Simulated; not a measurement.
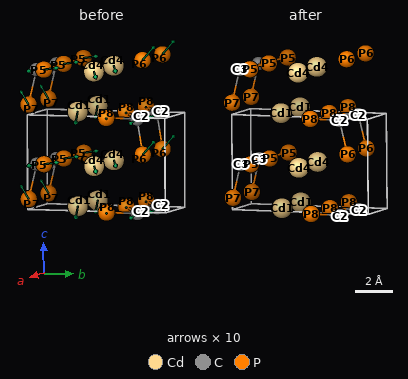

The structure of crystalline CdP2C (a generated structure, set up in P1) before (left) and after (right) a relaxation, at one scale. The green arrows give the displacements (the part carried along by the change of the cell is left out), 10 times their true length.

The picture is a ball-and-stick view of the cell of the calculation, repeated 2 × 1 × 2 with one cell outlined, seen slightly off an axis.

Case: shaken.

Method: DFT, PBEsol, plane waves, PAW. Settings: plane-wave cutoff 420 eV; k-point mesh 6 × 2 × 4; occupations fermi dirac; smearing width 0.05 eV; no spin polarisation; cell and atoms relaxed; force threshold 0.01 eV/Å; at most 120 steps.

**Describe what moved and what it gained.**

Over 9 accepted moves (11 points after the start) the energy falls by 0.399 eV per cell of the calculation. Largest force component: 1.7 eV/Å at the start, 0.00076 eV/Å at the end. Pressure: −1.37 GPa at the start and 0.00 GPa at the end. The SCF was repeated twice at an unchanged geometry on a basis and grid sized afresh for the cell, which shifted the energy by 1.2 meV per cell of the calculation at most. P6 moves most relative to the cell: 0.14 Å roughly along [−3 0 1]. By element the largest moves are P 0.14 Å, Cd 0.12 Å, C 0.10 Å. The drawn cell changes as follows: a 2.955 → 2.913 Å (−1.4 %), b 8.049 → 7.983 Å (−0.8 %), c 5.239 → 5.261 Å (+0.4 %), α 89.1° → 90.0°, β 89.6° → 90.0°, γ 91.6° → 90.0°; the volume changes by −1.8 %. Some distances before and after: C2–P8 2.010 → 1.875 Å, C3–P5 1.781 → 1.875 Å, C2–P8 (another image) 1.797 → 1.875 Å, C2–P6 1.992 → 1.914 Å. Among the angles between lasting bonds that change: P5–C3–P6 111.8° → 121.1°, P6–C2–P8 97.5° → 104.9°, C2–P6–C3 121.4° → 128.5°. The space group (tolerance 0.01 Å) goes from P1 (No. 1) to Pmc2_1 (No. 26). Cost: 34 s on 4 threads of Intel(R) Xeon(R) Platinum 8259CL CPU @ 2.50GHz (Skylake/Cascade Lake) (shared host), peak memory 0.53 GiB.

Limits of the set-up: the k-point mesh is coarse for a cell with partly filled bands.
